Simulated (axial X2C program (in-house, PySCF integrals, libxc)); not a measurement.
**DbP⁺: relativistic diatomic calculation**

System: DbP⁺, single determinant with M_S = 1/2 and |Λ| = 0.
Method: HF, spin-free X2C-1e, Db dyall-cv3z, P dyall-v3z (cores contracted) (axial X2C program (in-house, PySCF integrals, libxc)).

**The input**
```
{"zs": [105, 15], "q": 1, "bas": ["dyall-cv3z", "dyall-v3z"], "levels": ["PBE0", "HF", "r2SCAN0"], "cc": true, "r0": 2.38, "thr": -1.0, "nmax": 90, "npts": 10, "nst": 2, "ntry": 6}
```

The line is the task of a batch: nuclear charges, charge, bases, the levels to run, a first guess of the distance and further settings. This report covers HF without spin-orbit coupling. The log is that of the reference distance 2.191 Å.

Hardware: 1 thread of Arm Neoverse V1, 24 GiB of memory available, shared host.

The run was one of a batch that the task file lists, launched with:
```bash
python <driver script> task.json out
```

**Log**
```
spin-free X2C-1e  HF
basis functions 268  fitting functions 1246  grid points 5080
iter        total energy     max residual
   1     -39851.394815826     1.79e+00
   2     -39851.447512241     1.36e-02
   3     -39851.448274801     7.57e-02
   4     -39851.449437474     1.83e-02
   5     -39851.449606817     6.64e-03
   6     -39851.449795347     1.40e-02
   7     -39851.450118720     1.23e-02
   8     -39851.450694116     6.72e-03
   9     -39851.451378872     8.61e-03
  10     -39851.452061256     1.64e-02
  11     -39851.454222419     2.21e-02
  12     -39851.457813985     3.02e-02
  13     -39851.458655243     7.08e-03
  14     -39851.459106773     6.28e-03
  15     -39851.459246734     6.91e-03
  16     -39851.459353402     1.88e-03
  17     -39851.459434068     2.19e-03
  18     -39851.459455484     1.65e-03
  19     -39851.459461817     2.64e-04
  20     -39851.459462802     1.29e-04
  21     -39851.459463154     1.39e-04
  22     -39851.459463274     3.83e-05
  23     -39851.459463325     2.43e-05
  24     -39851.459463334     1.68e-05
  25     -39851.459463335     2.46e-06
converged
one-electron -54576.37946906  Coulomb 14984.07872101  exact exchange -639.55766882  xc functional 0.00000000  nuclear repulsion 380.39895354
correlated 9  virtual 315  natural virtual 89  E(MP2) -0.212386503  MP2 remainder -0.007167415
iter   CCSD correlation   residual
   1     -0.211672060   1.78e-01
   2     -0.222423768   1.06e-01
   3     -0.232697142   7.14e-02
   4     -0.237563870   4.12e-02
   5     -0.240590364   2.06e-02
   6     -0.241039568   7.20e-03
   7     -0.241293924   2.68e-03
   8     -0.241282483   1.11e-03
   9     -0.241289547   4.37e-04
  10     -0.241296472   1.52e-04
  11     -0.241294791   6.63e-05
  12     -0.241295493   3.12e-05
  13     -0.241294788   1.46e-05
  14     -0.241294428   6.09e-06
  15     -0.241294249   2.84e-06
  16     -0.241294158   1.26e-06
  17     -0.241294123   6.24e-07
  18     -0.241294088   3.69e-07
  19     -0.241294062   1.92e-07
  20     -0.241294053   9.12e-08
(T) -0.018827075623991572  T1 0.1434  D1 0.2210  max T2 0.085
```

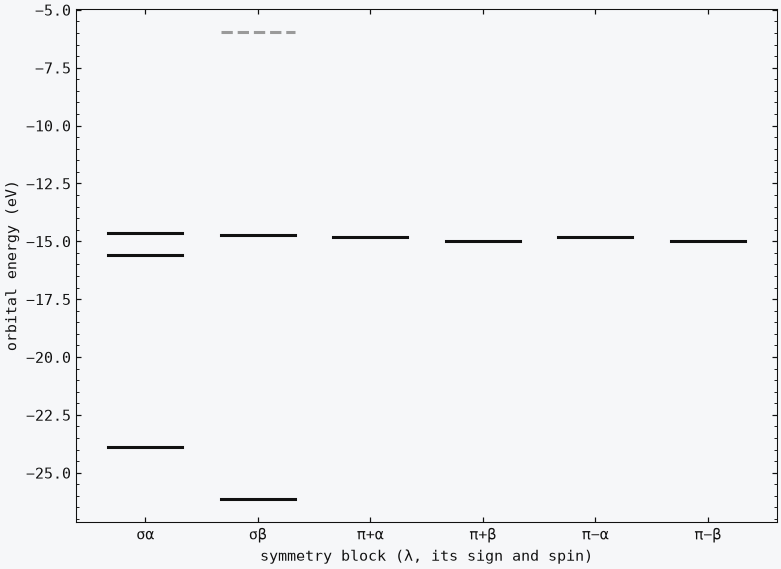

Orbital energies near the frontier at 2.19 Å, filled (solid) and empty (dashed); a label such as π−α means λ = −1 and α spin. The highest filled orbital (σα; 51 % Db d, 23 % P p) lies at −14.65 eV, the lowest empty one (σβ; 54 % Db s, 26 % Db d) at −5.97 eV.

**Outcome**

```
                    quantity                                        value
                     outcome  not converged in a step after the SCF shown
largest ⟨S²⟩ along the curve                                         1.82
                   wall time                                          9 s
                 peak memory                                     0.62 GiB
```

**What went wrong**

The SCF whose log is shown converged, but a later step did not. The run therefore gave no full result. Hartree–Fock lacks correlation, so it usually binds too weakly. ⟨S²⟩ reaches 1.82 where a pure state of this multiplicity has 0.75, so the determinant is spin-contaminated.
